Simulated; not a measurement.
## Molecular dynamics of SiPH₆BrO (part 1 of 4)

The run: molecular dynamics of SiPH₆BrO. Method and program: RKS PBE0/def2-SVP.

It belongs to a series of runs on one base structure; here: dynamics from the highest image of the converged band. Figures and captions count atoms from 1; the log counts them from 0 in places.

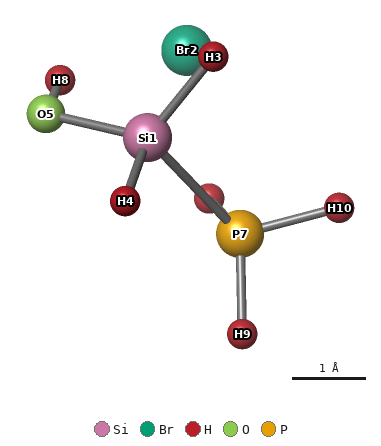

Fig. 1: The structure as given in the input (ball-and-stick view, seen at an oblique angle; atoms are numbered from 1 in the order of the input).

The input:
```yaml
crystal:
  periodic: [false, false, false]
  atoms:
    - { symbol: Si, position_ang: [-0.985391, 0.151668, 0.654817] }
    - { symbol: Br, position_ang: [1.38084, -2.152234, 0.000118] }
    - { symbol: H, position_ang: [-1.876375, -0.887328, 0.080927] }
    - { symbol: H, position_ang: [-1.713342, 1.423098, 0.905351] }
    - { symbol: O, position_ang: [-0.088885, -0.19624, 1.977776] }
    - { symbol: H, position_ang: [1.645205, -0.199379, -0.709465] }
    - { symbol: P, position_ang: [0.490644, 0.652937, -1.058229] }
    - { symbol: H, position_ang: [0.504947, -0.959196, 1.784138] }
    - { symbol: H, position_ang: [0.609875, 2.042148, -1.351756] }
    - { symbol: H, position_ang: [0.032381, 0.124526, -2.283776] }
basis:
  gaussian: { orbitals: def2-SVP }
hamiltonian:
  xc: pbe0
md:
  timestep: 0.5
  n_steps: 200
  ensemble: nve
  temperature: 300.0
  initial_velocities: maxwell_boltzmann
  seed: 10623
```

Run on 2 threads of Arm Neoverse V2, 24 GiB of memory available, shared host.

Launched with:
```bash
dft run input.yaml --threads 2 --pin off --max-ram 3072MiB --backend cpu --events-out ev --progress --plain --runs-dir out
```

What the program printed:
```
Engine: dft, aarch64-unknown-linux-gnu
Functional definition: PBE0
  parameter a = 0.25
  parameter kappa = 0.804
  parameter beta = 0.06672455060314922
  exchange = (1 - a)*pbe_x(kappa = kappa, mu = beta*pi^2/3) + a*exact_x
  correlation = pbe_c(beta = beta)
1146 factors; integrals over basis functions are off by at most 3.0e-4 eV
mean field evaluation 1: about -89321.3289 eV, gradient 4.6e1 eV
mean field evaluation 2: about -89310.1133 eV, gradient 8.7e1 eV
mean field evaluation 4: about -89325.4014 eV, gradient 3.2e0 eV
mean field evaluation 8: about -89325.4322 eV, gradient 2.8e-2 eV
mean field -89325.43217440 eV, -3282.6490854568 hartree, gradient 1.6e-5 eV, S^2 0.000000; 0 other end points of the search recorded, 0 dependent functions left out
the calculation of the forces begins
reference -89325.43220097 eV, -3282.6490864332 hartree; 39, 39 occupied and 73, 73 virtual orbitals, 1146 factors
md step     0: t =     0.00 fs  T =   300.0 K  F+E_penalty+E_count = -89325.43217440 eV  E_kin = 0.310224 eV  conserved = -89325.12195041 eV  (25 SCF iters)
these checks for a lower state are left out or cut short: starts, cluster_reference, orbital_swaps, neighbouring_geometries, increment
1146 factors; integrals over basis functions are off by at most 2.9e-4 eV
mean field evaluation 16: about -89325.4023 eV, gradient 1.7e0 eV
mean field -89325.41561067 eV, -3282.6484767507 hartree, gradient 3.2e-5 eV, S^2 0.000000; 0 other end points of the search recorded, 0 dependent functions left out
the calculation of the forces begins
reference -89325.41563726 eV, -3282.6484777281 hartree; 39, 39 occupied and 73, 73 virtual orbitals, 1146 factors
md step     1: t =     0.50 fs  T =   284.6 K  F+E_penalty+E_count = -89325.41561067 eV  E_kin = 0.294327 eV  conserved = -89325.12128416 eV  (24 SCF iters)
[... from here on the SCF iterations and repeated set-up lines of each step are left out, up to the last step ...]
md step     2: t =     1.00 fs  T =   244.4 K  F+E_penalty+E_count = -89325.37307660 eV  E_kin = 0.252777 eV  conserved = -89325.12029970 eV  (24 SCF iters)
md step     3: t =     1.50 fs  T =   193.4 K  F+E_penalty+E_count = -89325.31927680 eV  E_kin = 0.199961 eV  conserved = -89325.11931625 eV  (25 SCF iters)
md step     4: t =     2.00 fs  T =   146.0 K  F+E_penalty+E_count = -89325.26949226 eV  E_kin = 0.150980 eV  conserved = -89325.11851242 eV  (26 SCF iters)
md step     5: t =     2.50 fs  T =   114.5 K  F+E_penalty+E_count = -89325.23642488 eV  E_kin = 0.118421 eV  conserved = -89325.11800425 eV  (26 SCF iters)
md step     6: t =     3.00 fs  T =   106.6 K  F+E_penalty+E_count = -89325.22813212 eV  E_kin = 0.110253 eV  conserved = -89325.11787933 eV  (24 SCF iters)
md step     7: t =     3.50 fs  T =   124.2 K  F+E_penalty+E_count = -89325.24656645 eV  E_kin = 0.128383 eV  conserved = -89325.11818312 eV  (26 SCF iters)
md step     8: t =     4.00 fs  T =   162.5 K  F+E_penalty+E_count = -89325.28689188 eV  E_kin = 0.167997 eV  conserved = -89325.11889441 eV  (26 SCF iters)
md step     9: t =     4.50 fs  T =   210.8 K  F+E_penalty+E_count = -89325.33792947 eV  E_kin = 0.218020 eV  conserved = -89325.11990940 eV  (25 SCF iters)
md step    10: t =     5.00 fs  T =   254.3 K  F+E_penalty+E_count = -89325.38399833 eV  E_kin = 0.262982 eV  conserved = -89325.12101643 eV  (24 SCF iters)
md step    11: t =     5.50 fs  T =   277.2 K  F+E_penalty+E_count = -89325.40853853 eV  E_kin = 0.286690 eV  conserved = -89325.12184816 eV  (24 SCF iters)
md step    12: t =     6.00 fs  T =   269.0 K  F+E_penalty+E_count = -89325.40004266 eV  E_kin = 0.278143 eV  conserved = -89325.12189997 eV  (25 SCF iters)
md step    13: t =     6.50 fs  T =   230.9 K  F+E_penalty+E_count = -89325.35955839 eV  E_kin = 0.238735 eV  conserved = -89325.12082374 eV  (25 SCF iters)
md step    14: t =     7.00 fs  T =   179.9 K  F+E_penalty+E_count = -89325.30504732 eV  E_kin = 0.186050 eV  conserved = -89325.11899777 eV  (24 SCF iters)
md step    15: t =     7.50 fs  T =   142.2 K  F+E_penalty+E_count = -89325.26471995 eV  E_kin = 0.147050 eV  conserved = -89325.11766965 eV  (25 SCF iters)
md step    16: t =     8.00 fs  T =   136.0 K  F+E_penalty+E_count = -89325.25856611 eV  E_kin = 0.140681 eV  conserved = -89325.11788525 eV  (26 SCF iters)
md step    17: t =     8.50 fs  T =   158.8 K  F+E_penalty+E_count = -89325.28351645 eV  E_kin = 0.164235 eV  conserved = -89325.11928176 eV  (26 SCF iters)
md step    18: t =     9.00 fs  T =   191.3 K  F+E_penalty+E_count = -89325.31842370 eV  E_kin = 0.197844 eV  conserved = -89325.12058001 eV  (24 SCF iters)
md step    19: t =     9.50 fs  T =   214.1 K  F+E_penalty+E_count = -89325.34236093 eV  E_kin = 0.221376 eV  conserved = -89325.12098467 eV  (25 SCF iters)
md step    20: t =    10.00 fs  T =   219.0 K  F+E_penalty+E_count = -89325.34701230 eV  E_kin = 0.226414 eV  conserved = -89325.12059835 eV  (27 SCF iters)
md step    21: t =    10.50 fs  T =   209.2 K  F+E_penalty+E_count = -89325.33626425 eV  E_kin = 0.216359 eV  conserved = -89325.11990494 eV  (24 SCF iters)
md step    22: t =    11.00 fs  T =   193.6 K  F+E_penalty+E_count = -89325.31949655 eV  E_kin = 0.200207 eV  conserved = -89325.11928975 eV  (24 SCF iters)
md step    23: t =    11.50 fs  T =   180.6 K  F+E_penalty+E_count = -89325.30566439 eV  E_kin = 0.186746 eV  conserved = -89325.11891812 eV  (24 SCF iters)
md step    24: t =    12.00 fs  T =   175.7 K  F+E_penalty+E_count = -89325.30045397 eV  E_kin = 0.181653 eV  conserved = -89325.11880108 eV  (25 SCF iters)
md step    25: t =    12.50 fs  T =   180.8 K  F+E_penalty+E_count = -89325.30582389 eV  E_kin = 0.186941 eV  conserved = -89325.11888261 eV  (26 SCF iters)
md step    26: t =    13.00 fs  T =   195.0 K  F+E_penalty+E_count = -89325.32069297 eV  E_kin = 0.201598 eV  conserved = -89325.11909474 eV  (26 SCF iters)
md step    27: t =    13.50 fs  T =   215.2 K  F+E_penalty+E_count = -89325.34191781 eV  E_kin = 0.222533 eV  conserved = -89325.11938433 eV  (26 SCF iters)
md step    28: t =    14.00 fs  T =   237.3 K  F+E_penalty+E_count = -89325.36512099 eV  E_kin = 0.245399 eV  conserved = -89325.11972233 eV  (25 SCF iters)
md step    29: t =    14.50 fs  T =   256.4 K  F+E_penalty+E_count = -89325.38521602 eV  E_kin = 0.265121 eV  conserved = -89325.12009470 eV  (24 SCF iters)
md step    30: t =    15.00 fs  T =   267.2 K  F+E_penalty+E_count = -89325.39677234 eV  E_kin = 0.276307 eV  conserved = -89325.12046527 eV  (24 SCF iters)
md step    31: t =    15.50 fs  T =   265.0 K  F+E_penalty+E_count = -89325.39479006 eV  E_kin = 0.274081 eV  conserved = -89325.12070948 eV  (25 SCF iters)
md step    32: t =    16.00 fs  T =   247.8 K  F+E_penalty+E_count = -89325.37677820 eV  E_kin = 0.256196 eV  conserved = -89325.12058222 eV  (25 SCF iters)
md step    33: t =    16.50 fs  T =   219.0 K  F+E_penalty+E_count = -89325.34633640 eV  E_kin = 0.226470 eV  conserved = -89325.11986669 eV  (25 SCF iters)
md step    34: t =    17.00 fs  T =   190.6 K  F+E_penalty+E_count = -89325.31581170 eV  E_kin = 0.197076 eV  conserved = -89325.11873594 eV  (24 SCF iters)
md step    35: t =    17.50 fs  T =   178.9 K  F+E_penalty+E_count = -89325.30295873 eV  E_kin = 0.185024 eV  conserved = -89325.11793468 eV  (25 SCF iters)
md step    36: t =    18.00 fs  T =   194.9 K  F+E_penalty+E_count = -89325.31976191 eV  E_kin = 0.201547 eV  conserved = -89325.11821527 eV  (26 SCF iters)
md step    37: t =    18.50 fs  T =   234.3 K  F+E_penalty+E_count = -89325.36177204 eV  E_kin = 0.242304 eV  conserved = -89325.11946764 eV  (24 SCF iters)
md step    38: t =    19.00 fs  T =   279.4 K  F+E_penalty+E_count = -89325.40974134 eV  E_kin = 0.288955 eV  conserved = -89325.12078648 eV  (25 SCF iters)
md step    39: t =    19.50 fs  T =   310.6 K  F+E_penalty+E_count = -89325.44261454 eV  E_kin = 0.321210 eV  conserved = -89325.12140442 eV  (25 SCF iters)
md step    40: t =    20.00 fs  T =   317.1 K  F+E_penalty+E_count = -89325.44915701 eV  E_kin = 0.327939 eV  conserved = -89325.12121764 eV  (25 SCF iters)
md step    41: t =    20.50 fs  T =   299.5 K  F+E_penalty+E_count = -89325.43031311 eV  E_kin = 0.309757 eV  conserved = -89325.12055576 eV  (25 SCF iters)
md step    42: t =    21.00 fs  T =   266.0 K  F+E_penalty+E_count = -89325.39485901 eV  E_kin = 0.275077 eV  conserved = -89325.11978216 eV  (27 SCF iters)
md step    43: t =    21.50 fs  T =   227.1 K  F+E_penalty+E_count = -89325.35399898 eV  E_kin = 0.234884 eV  conserved = -89325.11911502 eV  (24 SCF iters)
md step    44: t =    22.00 fs  T =   192.6 K  F+E_penalty+E_count = -89325.31783022 eV  E_kin = 0.199195 eV  conserved = -89325.11863508 eV  (25 SCF iters)
md step    45: t =    22.50 fs  T =   169.7 K  F+E_penalty+E_count = -89325.29383450 eV  E_kin = 0.175485 eV  conserved = -89325.11834924 eV  (25 SCF iters)
md step    46: t =    23.00 fs  T =   162.8 K  F+E_penalty+E_count = -89325.28655763 eV  E_kin = 0.168315 eV  conserved = -89325.11824288 eV  (24 SCF iters)
md step    47: t =    23.50 fs  T =   173.5 K  F+E_penalty+E_count = -89325.29770863 eV  E_kin = 0.179402 eV  conserved = -89325.11830684 eV  (23 SCF iters)
md step    48: t =    24.00 fs  T =   200.9 K  F+E_penalty+E_count = -89325.32625126 eV  E_kin = 0.207704 eV  conserved = -89325.11854717 eV  (25 SCF iters)
md step    49: t =    24.50 fs  T =   241.1 K  F+E_penalty+E_count = -89325.36833866 eV  E_kin = 0.249359 eV  conserved = -89325.11898000 eV  (24 SCF iters)
md step    50: t =    25.00 fs  T =   287.7 K  F+E_penalty+E_count = -89325.41716754 eV  E_kin = 0.297556 eV  conserved = -89325.11961137 eV  (25 SCF iters)
md step    51: t =    25.50 fs  T =   331.4 K  F+E_penalty+E_count = -89325.46307443 eV  E_kin = 0.342680 eV  conserved = -89325.12039411 eV  (24 SCF iters)
md step    52: t =    26.00 fs  T =   361.1 K  F+E_penalty+E_count = -89325.49452918 eV  E_kin = 0.373368 eV  conserved = -89325.12116148 eV  (24 SCF iters)
md step    53: t =    26.50 fs  T =   366.9 K  F+E_penalty+E_count = -89325.50095056 eV  E_kin = 0.379370 eV  conserved = -89325.12158080 eV  (24 SCF iters)
md step    54: t =    27.00 fs  T =   344.8 K  F+E_penalty+E_count = -89325.47783045 eV  E_kin = 0.356591 eV  conserved = -89325.12123897 eV  (24 SCF iters)
md step    55: t =    27.50 fs  T =   302.2 K  F+E_penalty+E_count = -89325.43252278 eV  E_kin = 0.312527 eV  conserved = -89325.11999564 eV  (25 SCF iters)
md step    56: t =    28.00 fs  T =   258.2 K  F+E_penalty+E_count = -89325.38545279 eV  E_kin = 0.267045 eV  conserved = -89325.11840765 eV  (25 SCF iters)
md step    57: t =    28.50 fs  T =   235.6 K  F+E_penalty+E_count = -89325.36119039 eV  E_kin = 0.243629 eV  conserved = -89325.11756181 eV  (25 SCF iters)
md step    58: t =    29.00 fs  T =   246.2 K  F+E_penalty+E_count = -89325.37261438 eV  E_kin = 0.254544 eV  conserved = -89325.11807024 eV  (26 SCF iters)
md step    59: t =    29.50 fs  T =   283.2 K  F+E_penalty+E_count = -89325.41222160 eV  E_kin = 0.292803 eV  conserved = -89325.11941846 eV  (25 SCF iters)
md step    60: t =    30.00 fs  T =   327.6 K  F+E_penalty+E_count = -89325.45935338 eV  E_kin = 0.338744 eV  conserved = -89325.12060901 eV  (25 SCF iters)
md step    61: t =    30.50 fs  T =   361.3 K  F+E_penalty+E_count = -89325.49473330 eV  E_kin = 0.373627 eV  conserved = -89325.12110654 eV  (25 SCF iters)
md step    62: t =    31.00 fs  T =   375.3 K  F+E_penalty+E_count = -89325.50905749 eV  E_kin = 0.388080 eV  conserved = -89325.12097754 eV  (25 SCF iters)
md step    63: t =    31.50 fs  T =   369.7 K  F+E_penalty+E_count = -89325.50280226 eV  E_kin = 0.382287 eV  conserved = -89325.12051542 eV  (24 SCF iters)
md step    64: t =    32.00 fs  T =   350.3 K  F+E_penalty+E_count = -89325.48214942 eV  E_kin = 0.362191 eV  conserved = -89325.11995797 eV  (27 SCF iters)
md step    65: t =    32.50 fs  T =   324.8 K  F+E_penalty+E_count = -89325.45528313 eV  E_kin = 0.335848 eV  conserved = -89325.11943482 eV  (24 SCF iters)
md step    66: t =    33.00 fs  T =   300.9 K  F+E_penalty+E_count = -89325.43017311 eV  E_kin = 0.311163 eV  conserved = -89325.11901024 eV  (24 SCF iters)
md step    67: t =    33.50 fs  T =   284.9 K  F+E_penalty+E_count = -89325.41337029 eV  E_kin = 0.294640 eV  conserved = -89325.11873040 eV  (24 SCF iters)
md step    68: t =    34.00 fs  T =   280.9 K  F+E_penalty+E_count = -89325.40916460 eV  E_kin = 0.290519 eV  conserved = -89325.11864516 eV  (24 SCF iters)
md step    69: t =    34.50 fs  T =   290.1 K  F+E_penalty+E_count = -89325.41876353 eV  E_kin = 0.299952 eV  conserved = -89325.11881197 eV  (25 SCF iters)
md step    70: t =    35.00 fs  T =   309.6 K  F+E_penalty+E_count = -89325.43946602 eV  E_kin = 0.320192 eV  conserved = -89325.11927363 eV  (25 SCF iters)
md step    71: t =    35.50 fs  T =   332.8 K  F+E_penalty+E_count = -89325.46419448 eV  E_kin = 0.344193 eV  conserved = -89325.12000124 eV  (25 SCF iters)
md step    72: t =    36.00 fs  T =   349.6 K  F+E_penalty+E_count = -89325.48227115 eV  E_kin = 0.361473 eV  conserved = -89325.12079819 eV  (25 SCF iters)
md step    73: t =    36.50 fs  T =   349.6 K  F+E_penalty+E_count = -89325.48279405 eV  E_kin = 0.361566 eV  conserved = -89325.12122816 eV  (25 SCF iters)
md step    74: t =    37.00 fs  T =   329.4 K  F+E_penalty+E_count = -89325.46134212 eV  E_kin = 0.340581 eV  conserved = -89325.12076074 eV  (25 SCF iters)
md step    75: t =    37.50 fs  T =   297.8 K  F+E_penalty+E_count = -89325.42730984 eV  E_kin = 0.307990 eV  conserved = -89325.11932030 eV  (25 SCF iters)
md step    76: t =    38.00 fs  T =   276.5 K  F+E_penalty+E_count = -89325.40378156 eV  E_kin = 0.285939 eV  conserved = -89325.11784237 eV  (25 SCF iters)
md step    77: t =    38.50 fs  T =   285.6 K  F+E_penalty+E_count = -89325.41308507 eV  E_kin = 0.295367 eV  conserved = -89325.11771792 eV  (26 SCF iters)
md step    78: t =    39.00 fs  T =   326.6 K  F+E_penalty+E_count = -89325.45696376 eV  E_kin = 0.337752 eV  conserved = -89325.11921210 eV  (25 SCF iters)
md step    79: t =    39.50 fs  T =   379.0 K  F+E_penalty+E_count = -89325.51296068 eV  E_kin = 0.391878 eV  conserved = -89325.12108266 eV  (25 SCF iters)
md step    80: t =    40.00 fs  T =   415.8 K  F+E_penalty+E_count = -89325.55202293 eV  E_kin = 0.429992 eV  conserved = -89325.12203077 eV  (24 SCF iters)
md step    81: t =    40.50 fs  T =   421.7 K  F+E_penalty+E_count = -89325.55785109 eV  E_kin = 0.436076 eV  conserved = -89325.12177468 eV  (25 SCF iters)
md step    82: t =    41.00 fs  T =   397.9 K  F+E_penalty+E_count = -89325.53228168 eV  E_kin = 0.411507 eV  conserved = -89325.12077452 eV  (25 SCF iters)
md step    83: t =    41.50 fs  T =   357.5 K  F+E_penalty+E_count = -89325.48925464 eV  E_kin = 0.369656 eV  conserved = -89325.11959914 eV  (24 SCF iters)
md step    84: t =    42.00 fs  T =   316.8 K  F+E_penalty+E_count = -89325.44626784 eV  E_kin = 0.327631 eV  conserved = -89325.11863648 eV  (25 SCF iters)
md step    85: t =    42.50 fs  T =   290.1 K  F+E_penalty+E_count = -89325.41810216 eV  E_kin = 0.300021 eV  conserved = -89325.11808097 eV  (25 SCF iters)
md step    86: t =    43.00 fs  T =   285.8 K  F+E_penalty+E_count = -89325.41347692 eV  E_kin = 0.295493 eV  conserved = -89325.11798410 eV  (26 SCF iters)
md step    87: t =    43.50 fs  T =   305.3 K  F+E_penalty+E_count = -89325.43401528 eV  E_kin = 0.315715 eV  conserved = -89325.11830004 eV  (25 SCF iters)
md step    88: t =    44.00 fs  T =   344.2 K  F+E_penalty+E_count = -89325.47482057 eV  E_kin = 0.355888 eV  conserved = -89325.11893230 eV  (24 SCF iters)
md step    89: t =    44.50 fs  T =   392.8 K  F+E_penalty+E_count = -89325.52595010 eV  E_kin = 0.406175 eV  conserved = -89325.11977532 eV  (24 SCF iters)
md step    90: t =    45.00 fs  T =   438.5 K  F+E_penalty+E_count = -89325.57419438 eV  E_kin = 0.453480 eV  conserved = -89325.12071458 eV  (24 SCF iters)
md step    91: t =    45.50 fs  T =   467.7 K  F+E_penalty+E_count = -89325.60517230 eV  E_kin = 0.483610 eV  conserved = -89325.12156197 eV  (25 SCF iters)
md step    92: t =    46.00 fs  T =   468.7 K  F+E_penalty+E_count = -89325.60662467 eV  E_kin = 0.484652 eV  conserved = -89325.12197269 eV  (24 SCF iters)
md step    93: t =    46.50 fs  T =   437.5 K  F+E_penalty+E_count = -89325.57387175 eV  E_kin = 0.452368 eV  conserved = -89325.12150355 eV  (25 SCF iters)
md step    94: t =    47.00 fs  T =   383.0 K  F+E_penalty+E_count = -89325.51608527 eV  E_kin = 0.396071 eV  conserved = -89325.12001400 eV  (24 SCF iters)
md step    95: t =    47.50 fs  T =   327.9 K  F+E_penalty+E_count = -89325.45732487 eV  E_kin = 0.339123 eV  conserved = -89325.11820148 eV  (24 SCF iters)
md step    96: t =    48.00 fs  T =   297.9 K  F+E_penalty+E_count = -89325.42538493 eV  E_kin = 0.308009 eV  conserved = -89325.11737629 eV  (26 SCF iters)
md step    97: t =    48.50 fs  T =   304.2 K  F+E_penalty+E_count = -89325.43276538 eV  E_kin = 0.314608 eV  conserved = -89325.11815746 eV  (24 SCF iters)
md step    98: t =    49.00 fs  T =   336.7 K  F+E_penalty+E_count = -89325.46790949 eV  E_kin = 0.348170 eV  conserved = -89325.11973948 eV  (25 SCF iters)
md step    99: t =    49.50 fs  T =   372.9 K  F+E_penalty+E_count = -89325.50646797 eV  E_kin = 0.385581 eV  conserved = -89325.12088690 eV  (25 SCF iters)
md step   100: t =    50.00 fs  T =   394.8 K  F+E_penalty+E_count = -89325.52934159 eV  E_kin = 0.408230 eV  conserved = -89325.12111178 eV  (24 SCF iters)
md step   101: t =    50.50 fs  T =   396.7 K  F+E_penalty+E_count = -89325.53085612 eV  E_kin = 0.410170 eV  conserved = -89325.12068585 eV  (24 SCF iters)
md step   102: t =    51.00 fs  T =   382.6 K  F+E_penalty+E_count = -89325.51571025 eV  E_kin = 0.395641 eV  conserved = -89325.12006899 eV  (24 SCF iters)
md step   103: t =    51.50 fs  T =   360.5 K  F+E_penalty+E_count = -89325.49238091 eV  E_kin = 0.372825 eV  conserved = -89325.11955629 eV  (24 SCF iters)
md step   104: t =    52.00 fs  T =   337.7 K  F+E_penalty+E_count = -89325.46845499 eV  E_kin = 0.349214 eV  conserved = -89325.11924103 eV  (24 SCF iters)
md step   105: t =    52.50 fs  T =   318.9 K  F+E_penalty+E_count = -89325.44888224 eV  E_kin = 0.329785 eV  conserved = -89325.11909687 eV  (24 SCF iters)
md step   106: t =    53.00 fs  T =   306.6 K  F+E_penalty+E_count = -89325.43610948 eV  E_kin = 0.317048 eV  conserved = -89325.11906133 eV  (26 SCF iters)
```

Run time: the PBE0/def2-SVP dynamics run behind this (10 atoms in its input) needed 8 min (wall time) on 2 threads of Arm Neoverse V2. The machine was shared, so the time is rough. The program was a development build.
